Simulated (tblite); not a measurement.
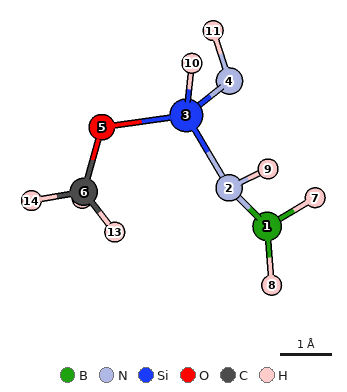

This is the input geometry for a relaxation of CH$_{8}$BN$_{2}$OSi (multiplicity 2). The picture is a ball-and-stick view, seen face on.

Computed with GFN2-xTB geometry optimisation, gas phase (tblite).

```xyz
14

B     1.7696   -0.8096   -0.2995
N     1.0652   -0.4938    1.0219
Si   -0.0794    0.8488    0.8979
N     0.4421    2.0028   -0.3820
O    -1.7066    0.3636    0.7484
C    -1.9021   -0.8223    0.0649
H     2.5414    0.0197   -0.6676
H     2.0680   -1.9352   -0.4667
H     1.8439   -0.1413    1.6577
H     0.0085    1.5924    2.1782
H    -0.0443    2.9042   -0.1562
H    -2.0645   -0.6876   -1.0240
H    -1.1109   -1.5673    0.2227
H    -2.8316   -1.2748    0.4623
```

Where does the relaxation end?

The largest move after the best rigid fit is that of H7, 2.16 Å. Largest moves by element: H 2.16 Å, N 0.82 Å, O 0.74 Å, B 0.43 Å, C 0.19 Å, Si 0.12 Å. Near-neighbour distances that change, for instance: B1–N2 1.530 → 1.374 Å, Si3–N4 1.801 → 1.680 Å, Si3–O5 1.705 → 1.612 Å, N2–H9 1.065 → 1.007 Å. Bond angles that change, for instance: N4–Si3–H10 106.0° → 126.0°, Si3–N4–H11 105.3° → 124.1°, B1–N2–Si3 113.2° → 129.5°. Among other motions, groups turn about Si3–N4 by about 90°, Si3–O5 by about 50°, O5–C6 by about 35°. After 140 geometry steps the energy has fallen by 42.9 kcal/mol. The run took 0.79 s on 1 thread of Arm Neoverse V2 (shared host).

The structure at the end:

```xyz
14

B     1.8416   -1.0119    0.0694
N     1.5145    0.1332    0.7556
Si   -0.0956    0.8964    1.0086
N    -0.1437    2.0244   -0.2361
O    -1.2791   -0.1968    0.9676
C    -1.9425   -0.7753   -0.1149
H     1.0590   -1.5555   -0.6094
H     2.9244   -1.4563    0.1908
H     2.2433    0.6587    1.2112
H    -0.1253    1.1935    2.4356
H     0.3724    2.8891   -0.2351
H    -2.3237   -0.0057   -0.7884
H    -1.2716   -1.4311   -0.6746
H    -2.7745   -1.3631    0.2778
```

After the run, drawn alike:

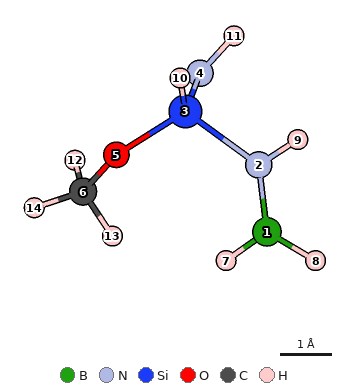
